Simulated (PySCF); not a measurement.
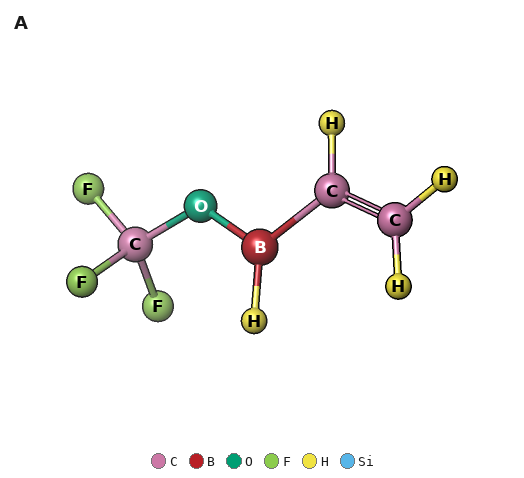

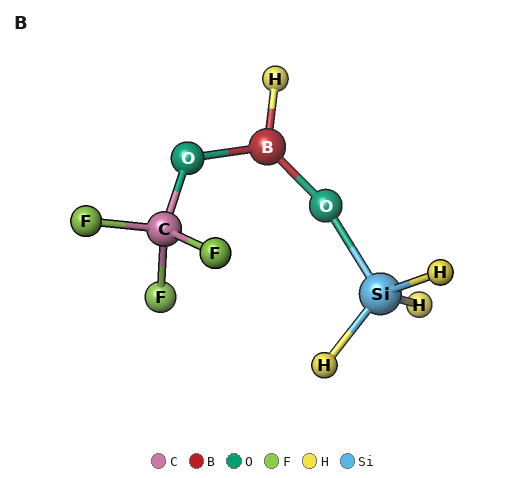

Two related species, optimised with GFN2-xTB; properties computed with PySCF 2.14.0. Both: charge 0, singlet.

What are A and B?

Answer. A is C3H4BF3O (C=CBOC(F)(F)F), B is CH4BF3O2Si (FC(F)(F)OBO[SiH3]).

Compare them. With CAM-B3LYP/def2-SVPD: dipole moment (D), HOMO–LUMO gap (eV), HOMO energy (Kohn–Sham orbital) (eV), lowest vertical singlet excitation (eV), mean static polarisability (bohr³). With GFN2-xTB: mean B–H length (Å), mean B–O length (Å).

```
                               quantity       A       B
                      dipole moment (D)    2.95    2.34
                     HOMO–LUMO gap (eV)    9.14   11.41
   HOMO energy (Kohn–Sham orbital) (eV)  −10.04  −10.80
lowest vertical singlet excitation (eV)    5.90    7.71
     mean static polarisability (bohr³)    58.5    59.9
                    mean B–H length (Å)   1.174   1.169
                    mean B–O length (Å)   1.374   1.349
```

Each is one conformer, and no frequency run is at hand to confirm it as a minimum.

The geometry is semi-empirical. Around B, Si such bond lengths and angles can be off by a tenth of an ångström or more and by several degrees, and values that hang on the shape move with them.

Of two timed runs behind this (TDDFT CAM-B3LYP/def2-SVPD; inputs of 12 atoms), the shorter took 47 s of wall time and the longer 57 s, on one thread of Arm Neoverse V1. The hosts were shared with other jobs, which can slow a run.
